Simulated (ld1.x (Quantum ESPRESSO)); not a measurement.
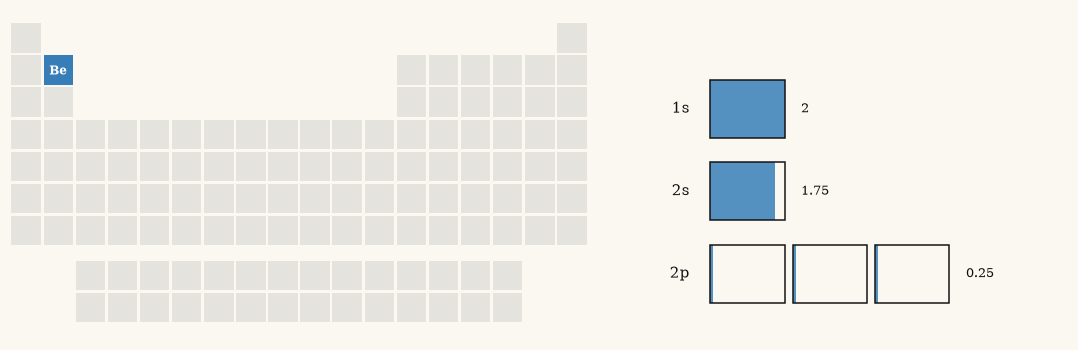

Left, the place of beryllium in the periodic table; right, the valence shells of the reference configuration: a box for each of the 2l + 1 orbitals, shaded by the share of the shell that is filled, with the electron count at the right.

## Run report: Be, pseudopotential generation (part 1 of 2)

System: beryllium (Be, Z = 4), core none, reference valence 1s2 2s1.75 2p0.25, valence charge 4.
Method: RRKJ potential, LDA (PZ), non-relativistic, made with ld1.x (Quantum ESPRESSO) 7.5.

**The input**
```
 &input
   title='Be', zed=4., rel=0, dft='PZ', iswitch=3,
   config='[He] 2s1.75 2p0.25 3d-2',
   nld=3, rlderiv=3.50, eminld=-10.0, emaxld=5.0, deld=0.04
 /
 &inputp
   pseudotype=2, tm=.false., rho0=0.02, lloc=-1, rcloc=2.98,
   nlcc=.false.,
   file_pseudopw='Be.UPF', file_wfcaegen='ae.wfc', file_wfcncgen='nc.wfc', file_beta='beta', file_chi='chi'
 /
3
1S  1  0   2.00   0.00  0.28  0.28  0.0
2P  2  1   0.25   0.00  3.24  3.24  0.0
3D  3  2  -2.00   0.20  2.54  2.54  0.0
 &test
   configts(1)='1s2 2s1.75 2p0.25'
 /
```

**Input of the test run**
```
 &input
   title='Be', zed=4., rel=0, dft='PZ', iswitch=2,
   config='[He] 2s1.75 2p0.25 3d-2'
 /
 &test
   file_pseudo='Be.UPF', nconf=10,
   configts(1)='1s2 2s1.75 2p0.25',
   configts(2)='1s2 2s2 2p0',
   configts(3)='1s2 2s1 2p0',
   configts(4)='1s2 2s0 2p0',
   configts(5)='1s2 2s0 2p1',
   configts(6)='1s2 2s1.5 2p0',
   configts(7)='1s2 2s1 2p1',
   configts(8)='1s2 2s0 2p2',
   configts(9)='1s2 2s1.75 2p0.25', lsdts(9)=1,
   configts(10)='1s2 2s1 2p0', lsdts(10)=1
 /
```

Hardware: 1 CPU thread, shared host.

Launched with:
```bash
ld1.x < Be.in > Be.out
```

**Output**
```
     Program LD1 v.7.5
     --------------------------- All-electron run ----------------------------

     Be

     atomic number is  4.00
     dft =PZ   lsd =0 sic =0 latt =0  beta=0.20 tr2=1.0E-14
     Exchange-correlation= PZ
                           (   1   1   0   0   0   0   0)
     mesh =1041 r(mesh) = 100.85720 a.u. xmin = -7.00 dx = 0.01250
     1 Ry =  13.60569312 eV

     n l     nl                  e(Ry)          e(Ha)          e(eV)
     1 0     1S 1( 2.00)        -7.7368        -3.8684      -105.2650
     2 0     2S 1( 1.75)        -0.4228        -0.2114        -5.7531
     2 1     2P 1( 0.25)        -0.1650        -0.0825        -2.2450

     final scf error:  4.3E-15 reached in  16 iterations

     Etot =     -28.828020 Ry,     -14.414010 Ha,    -392.225193 eV

     Ekin =      28.555024 Ry,      14.277512 Ha,     388.510887 eV
     Encl =     -66.527407 Ry,     -33.263703 Ha,    -905.151478 eV
     Eh   =      14.151021 Ry,       7.075511 Ha,     192.534454 eV
     Exc  =      -5.006658 Ry,      -2.503329 Ha,     -68.119056 eV

     normalization and overlap integrals

     s(1S/1S) =  1.000000  <r> =   0.4249  <r2> =    0.2464  r(max) =   0.2695
     s(2S/2S) =  1.000000  <r> =   2.6103  <r2> =    8.1972  r(max) =   2.0415
     s(2P/2P) =  1.000000  <r> =   3.1635  <r2> =   12.7530  r(max) =   2.2563

     ------------------------ End of All-electron run ------------------------

     --------------------- Generating NC pseudopotential ---------------------

      Generating local potential from pseudized AE potential:
      Matching radius rcloc =   2.9800

      Local pseudo, rcloc= 2.970 Estimated cut-off energy=     2.69 Ry

      Wfc   1S  rcut= 0.283  Estimated cut-off energy=      555.93 Ry
      Using 4 Bessel functions for this wfc, rho(0) = 0.020
      This function has    0 nodes for 0 < r <    0.283

      Wfc   2P  rcut= 3.202  Estimated cut-off energy=       17.16 Ry
      This function has    0 nodes for 0 < r <    3.202

      Wfc   3D  rcut= 2.557  Estimated cut-off energy=       34.00 Ry
      This function has    0 nodes for 0 < r <    2.557

     ------------------- End of pseudopotential generation -------------------

     --------------------------- All-electron run ----------------------------

     Be

     atomic number is  4.00
     dft =PZ   lsd =0 sic =0 latt =0  beta=0.20 tr2=1.0E-14
     Exchange-correlation= PZ
                           (   1   1   0   0   0   0   0)
     mesh =1041 r(mesh) = 100.85720 a.u. xmin = -7.00 dx = 0.01250
     1 Ry =  13.60569312 eV

     n l     nl                  e(Ry)          e(Ha)          e(eV)
     1 0     1S 1( 2.00)        -7.7368        -3.8684      -105.2650
     2 0     2S 1( 1.75)        -0.4228        -0.2114        -5.7531
     2 1     2P 1( 0.25)        -0.1650        -0.0825        -2.2450

     final scf error:  4.3E-15 reached in  16 iterations

     Etot =     -28.828020 Ry,     -14.414010 Ha,    -392.225193 eV

     Ekin =      28.555024 Ry,      14.277512 Ha,     388.510887 eV
     Encl =     -66.527407 Ry,     -33.263703 Ha,    -905.151478 eV
     Eh   =      14.151021 Ry,       7.075511 Ha,     192.534454 eV
     Exc  =      -5.006658 Ry,      -2.503329 Ha,     -68.119056 eV

     normalization and overlap integrals

     s(1S/1S) =  1.000000  <r> =   0.4249  <r2> =    0.2464  r(max) =   0.2695
     s(2S/2S) =  1.000000  <r> =   2.6103  <r2> =    8.1972  r(max) =   2.0415
     s(2P/2P) =  1.000000  <r> =   3.1635  <r2> =   12.7530  r(max) =   2.2563

     ------------------------ End of All-electron run ------------------------

     Computing logarithmic derivative in   3.51653

       Warning: n=1, l=0 expected 0 nodes, found 1
       Setting wfc to zero for this iteration
       (This warning will only be printed once per wavefunction)

     Computing logarithmic derivative in   3.51653
     Computing the partial wave expansion
     R is outside the sphere for l=    0 j= 0.00
     R is outside the sphere for l=    1 j= 0.00
     R is outside the sphere for l=    2 j= 0.00

     ---------------------- Testing the pseudopotential ----------------------

     Be

     atomic number is  4.00   valence charge is  4.00
     dft =PZ   lsd =0 sic =0 latt =0  beta=0.20 tr2=1.0E-14
     mesh =1041 r(mesh) = 100.85720 xmin = -7.00 dx = 0.01250

     n l     nl             e AE (Ry)        e PS (Ry)    De AE-PS (Ry)
     1 0     1S   1( 2.00)       -7.73683       -7.73683        0.00000
     2 0     2S   1( 1.75)       -0.42285       -0.29279       -0.13006  !
     2 1     2P   1( 0.25)       -0.16501       -0.16501        0.00000

     eps = 7.9E-15  iter = 26

     Etot =     -28.828020 Ry,     -14.414010 Ha,    -392.225193 eV
     Etotps =   -27.593349 Ry,     -13.796675 Ha,    -375.426644 eV

     Ekin =      35.886762 Ry,      17.943381 Ha,     488.264268 eV
     Encl =     -24.906798 Ry,     -12.453399 Ha,    -338.874254 eV
     Ehrt =      13.076515 Ry,       6.538257 Ha,     177.915048 eV
     Ecxc =      -4.792543 Ry,      -2.396272 Ha,     -65.205872 eV
     Epseu=     -46.857285 Ry,     -23.428642 Ha,    -637.525834 eV

     ---------------------- End of pseudopotential test ----------------------
```

**Output of the test run (extracts)**
```
     ---------------------- Testing the pseudopotential ----------------------

     Be

     atomic number is  4.00   valence charge is  4.00
     dft =PZ   lsd =0 sic =0 latt =0  beta=0.20 tr2=1.0E-14
     mesh =1041 r(mesh) = 100.85720 xmin = -7.00 dx = 0.01250

     n l     nl             e AE (Ry)        e PS (Ry)    De AE-PS (Ry)
     1 0     1S   1( 2.00)       -7.73683       -7.73683        0.00000
     2 0     2S   1( 1.75)       -0.42285       -0.29279       -0.13006  !
     2 1     2P   1( 0.25)       -0.16501       -0.16501        0.00000

     eps = 4.5E-15  iter = 26

     Etot =     -28.828020 Ry,     -14.414010 Ha,    -392.225193 eV
     Etotps =   -27.593349 Ry,     -13.796675 Ha,    -375.426641 eV

     Ekin =      35.886762 Ry,      17.943381 Ha,     488.264272 eV
     Encl =     -24.906798 Ry,     -12.453399 Ha,    -338.874252 eV
     Ehrt =      13.076515 Ry,       6.538257 Ha,     177.915046 eV
     Ecxc =      -4.792543 Ry,      -2.396272 Ha,     -65.205871 eV
     Epseu=     -46.857285 Ry,     -23.428642 Ha,    -637.525836 eV

     ---------------------- End of pseudopotential test ----------------------

     ---------------------- Testing the pseudopotential ----------------------

     Be

     atomic number is  4.00   valence charge is  4.00
     dft =PZ   lsd =0 sic =0 latt =0  beta=0.20 tr2=1.0E-14
     mesh =1041 r(mesh) = 100.85720 xmin = -7.00 dx = 0.01250

     n l     nl             e AE (Ry)        e PS (Ry)    De AE-PS (Ry)
     1 0     1S   1( 2.00)       -7.71123       -7.74423        0.03300  !
     2 0     2S   1( 2.00)       -0.41200       -0.29304       -0.11896  !
     2 1     2P   1( 0.00)       -0.15478       -0.16516        0.01038  !

     eps = 8.3E-16  iter = 21

     Etot =     -28.892399 Ry,     -14.446200 Ha,    -393.101117 eV
     Etotps =   -27.625306 Ry,     -13.812653 Ha,    -375.861434 eV
     dEtot_ae =      -0.064379 Ry
     dEtot_ps =      -0.031957 Ry,   Delta E=      -0.032422 Ry

     Ekin =      35.857434 Ry,      17.928717 Ha,     487.865250 eV
     Encl =     -24.879431 Ry,     -12.439716 Ha,    -338.501907 eV
     Ehrt =      13.062186 Ry,       6.531093 Ha,     177.720101 eV
     Ecxc =      -4.795510 Ry,      -2.397755 Ha,     -65.246243 eV
     Epseu=     -46.869985 Ry,     -23.434993 Ha,    -637.698634 eV

     ---------------------- End of pseudopotential test ----------------------

     ---------------------- Testing the pseudopotential ----------------------

     Be

     atomic number is  4.00   valence charge is  4.00
     dft =PZ   lsd =0 sic =0 latt =0  beta=0.20 tr2=1.0E-14
     mesh =1041 r(mesh) = 100.85720 xmin = -7.00 dx = 0.01250

     n l     nl             e AE (Ry)        e PS (Ry)    De AE-PS (Ry)
     1 0     1S   1( 2.00)       -8.55477       -8.41843       -0.13633  !
     2 0     2S   1( 1.00)       -1.00290       -0.77588       -0.22701  !
     2 1     2P   1( 0.00)       -0.72207       -0.66265       -0.05942  !

     eps = 1.3E-16  iter = 12

     Etot =     -28.192822 Ry,     -14.096411 Ha,    -383.582879 eV
     Etotps =   -27.097338 Ry,     -13.548669 Ha,    -368.678072 eV
     dEtot_ae =       0.635198 Ry
     dEtot_ps =       0.496011 Ry,   Delta E=       0.139188 Ry

     Ekin =      35.544848 Ry,      17.772424 Ha,     483.612295 eV
     Encl =     -22.319991 Ry,     -11.159996 Ha,    -303.678955 eV
     Ehrt =      10.889785 Ry,       5.444893 Ha,     148.163073 eV
     Ecxc =      -4.443177 Ry,      -2.221589 Ha,     -60.452505 eV
     Epseu=     -46.768803 Ry,     -23.384401 Ha,    -636.321980 eV

     ---------------------- End of pseudopotential test ----------------------

     ---------------------- Testing the pseudopotential ----------------------

     Be

     atomic number is  4.00   valence charge is  4.00
     dft =PZ   lsd =0 sic =0 latt =0  beta=0.20 tr2=1.0E-14
     mesh =1041 r(mesh) = 100.85720 xmin = -7.00 dx = 0.01250

     n l     nl             e AE (Ry)        e PS (Ry)    De AE-PS (Ry)
     1 0     1S   1( 2.00)       -9.61157       -9.24943       -0.36214  !
     2 0     2S   1( 0.00)       -1.49526       -1.49526        0.00000
     2 1     2P   1( 0.00)       -1.24181       -1.24181        0.00000

     eps = 3.4E-15  iter = 34

     Etot =     -26.886355 Ry,     -13.443177 Ha,    -365.807493 eV
     Etotps =   -18.498859 Ry,      -9.249430 Ha,    -251.689800 eV
     dEtot_ae =       1.941665 Ry
     dEtot_ps =       9.094490 Ry,   Delta E=      -7.152825 Ry

     Ekin =     -18.498859 Ry,      -9.249430 Ha,    -251.689800 eV
     Encl =       0.000000 Ry,       0.000000 Ha,       0.000000 eV
     Ehrt =       0.000000 Ry,       0.000000 Ha,       0.000000 eV
     Ecxc =       0.000000 Ry,       0.000000 Ha,       0.000000 eV

     ---------------------- End of pseudopotential test ----------------------

     ---------------------- Testing the pseudopotential ----------------------

     Be

     atomic number is  4.00   valence charge is  4.00
     dft =PZ   lsd =0 sic =0 latt =0  beta=0.20 tr2=1.0E-14
     mesh =1041 r(mesh) = 100.85720 xmin = -7.00 dx = 0.01250

     n l     nl             e AE (Ry)        e PS (Ry)    De AE-PS (Ry)
     1 0     1S   1( 2.00)       -8.58616       -8.33254       -0.25363  !
     2 0     2S   1( 0.00)       -1.00818       -0.74873       -0.25945  !
     2 1     2P   1( 1.00)       -0.72873       -0.63465       -0.09408  !

     eps = 5.3E-16  iter = 14

     Etot =     -27.912690 Ry,     -13.956345 Ha,    -379.771496 eV
     Etotps =   -26.983750 Ry,     -13.491875 Ha,    -367.132619 eV
     dEtot_ae =       0.915330 Ry
     dEtot_ps =       0.609599 Ry,   Delta E=       0.305731 Ry

     Ekin =      35.729454 Ry,      17.864727 Ha,     486.123990 eV
     Encl =     -22.631521 Ry,     -11.315761 Ha,    -307.917533 eV
     Ehrt =      11.093815 Ry,       5.546907 Ha,     150.939041 eV
     Ecxc =      -4.459218 Ry,      -2.229609 Ha,     -60.670748 eV
     Epseu=     -46.716280 Ry,     -23.358140 Ha,    -635.607369 eV

     ---------------------- End of pseudopotential test ----------------------

     ---------------------- Testing the pseudopotential ----------------------

     Be

     atomic number is  4.00   valence charge is  4.00
     dft =PZ   lsd =0 sic =0 latt =0  beta=0.20 tr2=1.0E-14
     mesh =1041 r(mesh) = 100.85720 xmin = -7.00 dx = 0.01250

     n l     nl             e AE (Ry)        e PS (Ry)    De AE-PS (Ry)
     1 0     1S   1( 2.00)       -8.10306       -8.05669       -0.04637  !
     2 0     2S   1( 1.50)       -0.69561       -0.52469       -0.17092  !
     2 1     2P   1( 0.00)       -0.42186       -0.40106       -0.02081  !

     eps = 4.0E-16  iter = 12

     Etot =     -28.616704 Ry,     -14.308352 Ha,    -389.350097 eV
     Etotps =   -27.421910 Ry,     -13.710955 Ha,    -373.094091 eV
     dEtot_ae =       0.211316 Ry
     dEtot_ps =       0.171439 Ry,   Delta E=       0.039876 Ry

     Ekin =      35.741041 Ry,      17.870520 Ha,     486.281634 eV
     Encl =     -23.687732 Ry,     -11.843866 Ha,    -322.288008 eV
     Ehrt =      11.981430 Ry,       5.990715 Ha,     163.015664 eV
     Ecxc =      -4.624658 Ry,      -2.312329 Ha,     -62.921672 eV
     Epseu=     -46.831992 Ry,     -23.415996 Ha,    -637.181709 eV

     ---------------------- End of pseudopotential test ----------------------

     ---------------------- Testing the pseudopotential ----------------------

     Be

     atomic number is  4.00   valence charge is  4.00
     dft =PZ   lsd =0 sic =0 latt =0  beta=0.20 tr2=1.0E-14
     mesh =1041 r(mesh) = 100.85720 xmin = -7.00 dx = 0.01250

     n l     nl             e AE (Ry)        e PS (Ry)    De AE-PS (Ry)
     1 0     1S   1( 2.00)       -7.80681       -7.71699       -0.08982  !
     2 0     2S   1( 1.00)       -0.45126       -0.29270       -0.15856  !
     2 1     2P   1( 1.00)       -0.19144       -0.16519       -0.02625  !

     eps = 8.6E-15  iter = 31

     Etot =     -28.633883 Ry,     -14.316942 Ha,    -389.583827 eV
     Etotps =   -27.497614 Ry,     -13.748807 Ha,    -374.124104 eV
     dEtot_ae =       0.194137 Ry
     dEtot_ps =       0.095735 Ry,   Delta E=       0.098402 Ry

     Ekin =      35.972153 Ry,      17.986077 Ha,     489.426076 eV
     Encl =     -24.980013 Ry,     -12.490006 Ha,    -339.870391 eV
     Ehrt =      13.113433 Ry,       6.556716 Ha,     178.417340 eV
     Ecxc =      -4.783879 Ry,      -2.391939 Ha,     -65.087985 eV
     Epseu=     -46.819309 Ry,     -23.409654 Ha,    -637.009144 eV

     ---------------------- End of pseudopotential test ----------------------
```

(Continued in part 2.) Outcome of the run: generated; 1s isn't converged at 400 Ry in the Bessel test; the pseudo-atom misses its reference levels by up to 1.77 eV (2s, which has no pseudo-wave of its own); ld1.x warns of wrong node counts.

The calculation behind this took 2.4 s on one thread (processor not recorded).
